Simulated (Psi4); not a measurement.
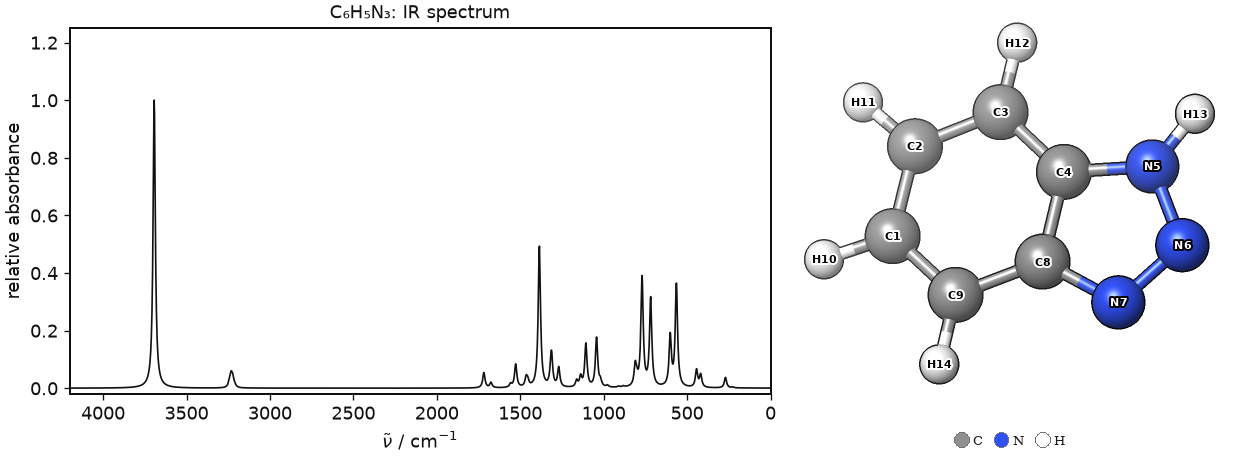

Infrared spectrum of C₆H₅N₃, SMILES c1ccc2[nH]nnc2c1. Unscaled harmonic wavenumbers and double-harmonic intensities, PBE0/def2-SVP (dispersion D4) with Psi4, at a geometry relaxed at this level, isolated molecule. Lorentzian lines of 16 cm⁻¹ full width. Close modes add up in the curve.

Question: Which lines are the most intense?

Answer: 3693.8 cm⁻¹ (122.9 km/mol), 1385.5 cm⁻¹ (60.7 km/mol) and 770.0 cm⁻¹ (46.5 km/mol).

Question: List the modes.

Answer:
| cm⁻¹ | km/mol |
| --- | --- |
| 226.1 | 0.4 |
| 270.1 | 4.5 |
| 418.7 | 5.4 |
| 443.3 | 7.5 |
| 546.4 | 0.3 |
| 564.3 | 44.1 |
| 601.1 | 21.6 |
| 643.4 | 0.1 |
| 718.4 | 37.7 |
| 770.0 | 46.5 |
| 802.1 | 2.8 |
| 810.9 | 8.3 |
| 882.1 | 0.5 |
| 910.2 | 0.4 |
| 977.4 | 0.8 |
| 1016.8 | 0.0 |
| 1019.1 | 2.4 |
| 1042.7 | 21.1 |
| 1106.6 | 18.6 |
| 1138.1 | 4.4 |
| 1161.9 | 2.8 |
| 1269.4 | 8.3 |
| 1312.7 | 13.6 |
| 1318.4 | 2.4 |
| 1385.5 | 60.7 |
| 1454.9 | 2.5 |
| 1464.6 | 3.8 |
| 1527.3 | 10.0 |
| 1557.9 | 1.5 |
| 1675.3 | 2.2 |
| 1718.1 | 6.6 |
| 3211.2 | 0.9 |
| 3223.1 | 3.6 |
| 3232.6 | 4.9 |
| 3242.0 | 2.1 |
| 3693.8 | 122.9 |

Caveats: double-zeta basis.

Cost: the Psi4 run behind this (14 atoms in its input) took 20 min on one thread of Intel Xeon 6975P-C (Granite Rapids). The host was shared with other jobs, which can slow a run.
